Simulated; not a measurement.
# States layer by layer in Fe(310)

The density of states of Fe(310), projected onto the atoms of each layer (PBE, 22 × 14 k-points in the plane). Symbols along the top name the layers, the dashed line is the Fermi level. The brightest or darkest 1 % of values share one colour.

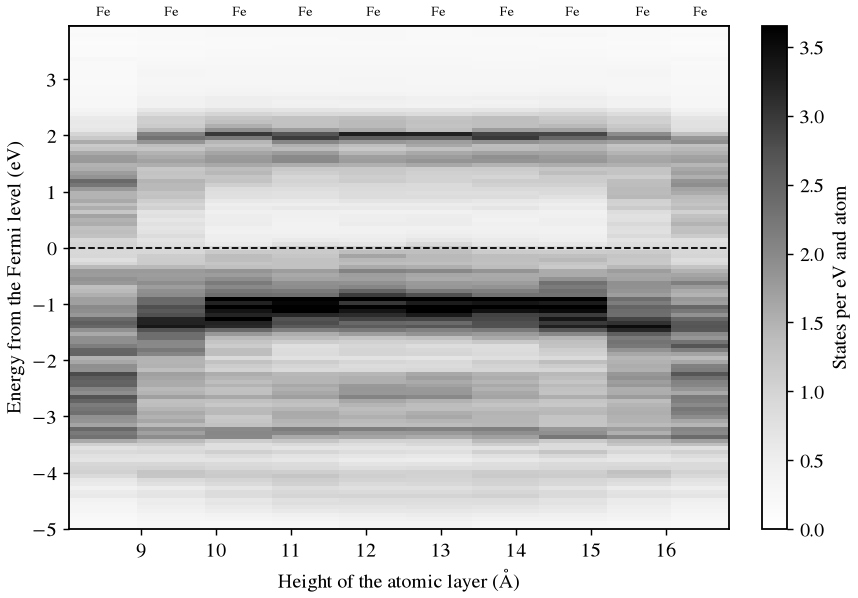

Within 1 eV of the Fermi level the lowest layer holds 1.39 states per eV and atom, the topmost 1.34 and the middle one 1.32. Near the lower face the layers keep the bulk's spacing, near the upper one they are relaxed.

Values given without a source come from calculations.

Run time: 8.5 min on 4 threads of Intel Xeon 6975P-C (Granite Rapids), shared host (SCF and DOS, PBE, spin-polarised, Fe, 10 atoms, k-mesh 22×14×1, cutoff 420 eV).
